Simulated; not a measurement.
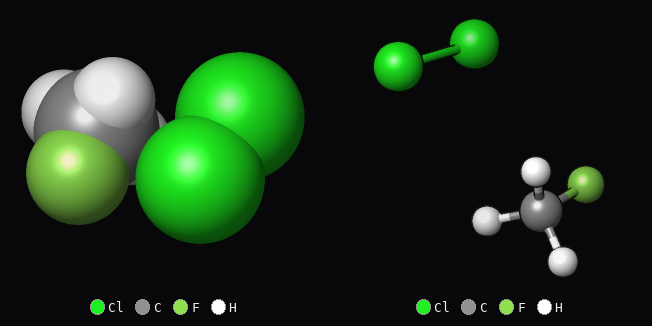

Two views of one molecule.

The geometry was computed by an optimisation with PBE-D4/def2-SVP. No frequency run is at hand to confirm it as a minimum.

Describe the molecule.

It has 7 atoms: 1 carbon, 3 hydrogen, 2 chlorine and 1 fluorine (CH3Cl2F). Its SMILES string is `CF.ClCl`. Judged by distances it falls into 2 fragments: Cl2, CH3F. It has no ring. Among its groups: C–F bond. Coordination: 1 C tetrahedral.

Run time: the calculation behind this (7 atoms in its input) needed 2.5 s of wall time on 4 threads of AMD EPYC 9R45. The host was shared, so the time is rough. The program was a development build.
